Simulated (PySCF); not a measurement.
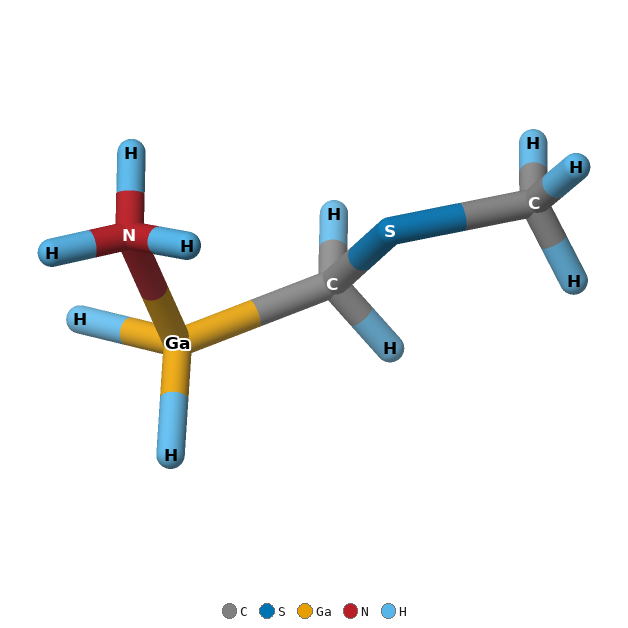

The geometry was computed by an optimisation with GFN2-xTB. No frequency run is at hand to confirm it as a minimum. Method: ωB97X-D/def2-SVPD, gas phase (PySCF 2.14.0). Excitations: vertical, linear response.

What does the calculation give?

The species is C2H10GaNS (`CS[CH2][GaH2-][NH3+]`).
- dipole moment: 3.34 D
- HOMO energy (Kohn–Sham orbital): −7.99 eV
- LUMO energy (Kohn–Sham orbital): 1.33 eV
- HOMO–LUMO gap: 9.32 eV
- mean static polarisability: 90.1 bohr³
- lowest vertical singlet excitation: 5.48 eV
- its oscillator strength: 0.010
- brightest of the 8 lowest singlets: 6.84 eV
- its oscillator strength: 0.05

The geometry is semi-empirical. Around Ga such bond lengths and angles can be off by a tenth of an ångström or more and by several degrees, and values that hang on the shape move with them.

The TDDFT wB97X-D/def2-SVPD run behind this (15 atoms in its input) took 87 s on one thread of Arm Neoverse N1, with a peak memory of 0.91 GiB. The host was shared with other jobs, which can slow a run.
